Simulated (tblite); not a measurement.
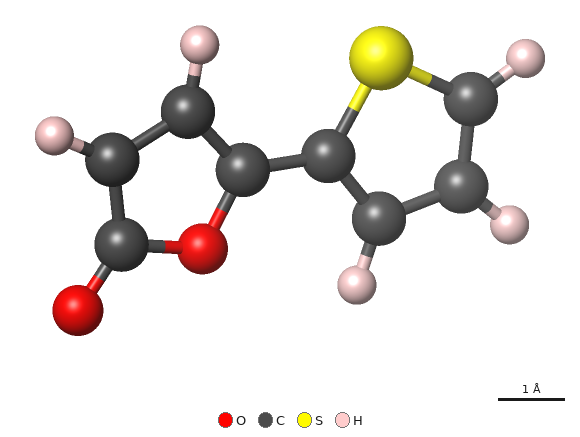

This is the input geometry for a relaxation of C8H5O2S (charge −1). The picture is a ball-and-stick view, seen at a tilt.

The calculation used GFN2-xTB geometry optimisation, gas phase (tblite 0.8.0).

```xyz
16

O    -3.4247   -0.0081    2.0406
C    -2.7507   -0.0214    1.0312
C    -2.9769   -0.0855   -0.3232
C    -1.7491   -0.0706   -1.0187
C    -0.7652   -0.0213   -0.0374
C     0.6639    0.0084   -0.1778
C     1.5745    0.0717    0.8650
C     2.9344    0.0887    0.4315
C     3.0225    0.0324   -0.9441
S     1.4725   -0.0288   -1.6823
O    -1.3776    0.0094    1.1795
H    -3.9778   -0.1241   -0.7594
H    -1.6069   -0.1125   -2.0675
H     1.2623    0.0986    1.9035
H     3.7826    0.1369    1.0877
H     3.9085    0.0353   -1.5399
```

Where does the relaxation end?

After 30 geometry steps the energy has fallen by 4.82 kcal/mol. The largest move after the best rigid fit is that of O1, 0.077 Å. Largest moves by element: O 0.077 Å, C 0.062 Å, H 0.058 Å, S 0.044 Å. Some distances before and after: C6–S10 1.708 → 1.755 Å, C2–C3 1.375 → 1.417 Å, C5–C6 1.436 → 1.402 Å, C3–C4 1.411 → 1.384 Å. Bond angles that change, for instance: O1–C2–C3 136.8° → 131.6°, C5–C6–C7 125.5° → 129.3°, O1–C2–O11 117.5° → 120.7°.

History of the run:

```tsv
step	E − E(0), kcal/mol
0	0.00
1	-3.71
2	-4.33
3	-4.54
4	-4.65
5	-4.69
6	-4.72
7	-4.74
8	-4.75
9	-4.76
10	-4.76
11	-4.77
12	-4.77
13	-4.77
14	-4.78
15	-4.78
16	-4.78
17	-4.79
18	-4.79
19	-4.79
21	-4.80
22	-4.81
23	-4.81
24	-4.82
25	-4.82
26	-4.82
27	-4.82
28	-4.82
29	-4.82
30	-4.82
```

Final geometry:

```xyz
16

O    -3.4925   -0.0092    2.0041
C    -2.7267   -0.0265    1.0396
C    -2.9705   -0.0833   -0.3556
C    -1.7431   -0.0782   -0.9947
C    -0.7571   -0.0188   -0.0200
C     0.6414    0.0114   -0.1202
C     1.5905    0.0724    0.8844
C     2.9095    0.0854    0.4092
C     3.0028    0.0368   -0.9461
S     1.4289   -0.0276   -1.6884
O    -1.3552    0.0124    1.2247
H    -3.9457   -0.1213   -0.8024
H    -1.5508   -0.1133   -2.0529
H     1.3118    0.1060    1.9220
H     3.7738    0.1284    1.0541
H     3.8751    0.0343   -1.5691
```

The end point in the same view:

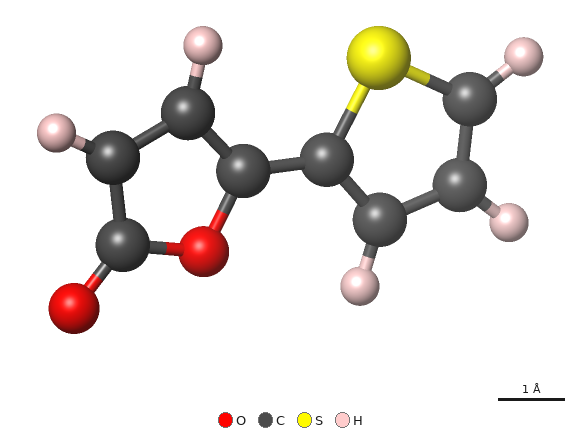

Time and hardware: the GFN2-xTB geometry optimisation behind this (16 atoms in its input) needed 0.39 s on one thread of Arm Neoverse N1, with a peak memory of 0.18 GiB. The host was shared with other jobs.
